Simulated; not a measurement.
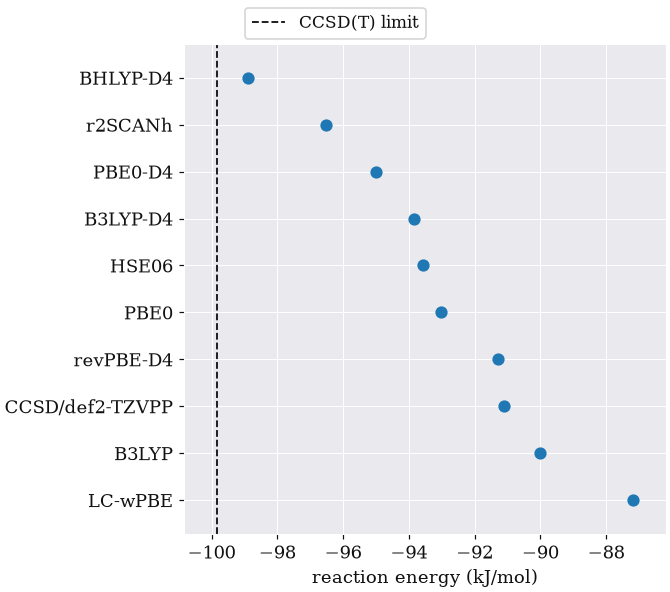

Electronic reaction energy of BSiNH₄F₂ (N[SiH2]B(F)F) + H₂Te ([TeH2]) → SiNH₅Te (N[SiH2][TeH]) + BHF₂ (FBF) (SMILES in brackets) at several levels (functionals in def2-TZVPP unless a basis is named), isolated molecules at PBE0-D4 triple-zeta geometries, minima by their frequencies, no zero-point or thermal terms. The line is frozen-core CCSD(T) at the basis limit (MP2 extrapolated from triple and quadruple zeta, plus CCSD(T) less MP2 in a smaller set). No dispersion term is added to r2SCANh, HSE06, PBE0, B3LYP and LC-wPBE. The distance of CCSD/def2-TZVPP to the limit includes basis error. Core potentials past Kr. The limit lies 7.7 kJ/mol from CCSD(T)/def2-TZVPP, so the line itself is uncertain by a part of that.

**What range do the values span, the line included?**

From −99.8 kJ/mol (CCSD(T) limit) to −87.2 kJ/mol (LC-wPBE).

**What do zero-point energy and temperature add?**

Zero-point change 10.0 kJ/mol; at 298.15 K and 1 bar the CCSD(T) limit plus thermal terms gives an enthalpy of reaction of −92.3 and a free energy of −90.1 kJ/mol (harmonic PBE0-D4 modes, ideal gas).

Caveats: outer-core shells are correlated without core-valence functions, which makes the correlated values less sure; spin-orbit coupling is left out, and with Te it can shift these values; one conformer of each flexible molecule.
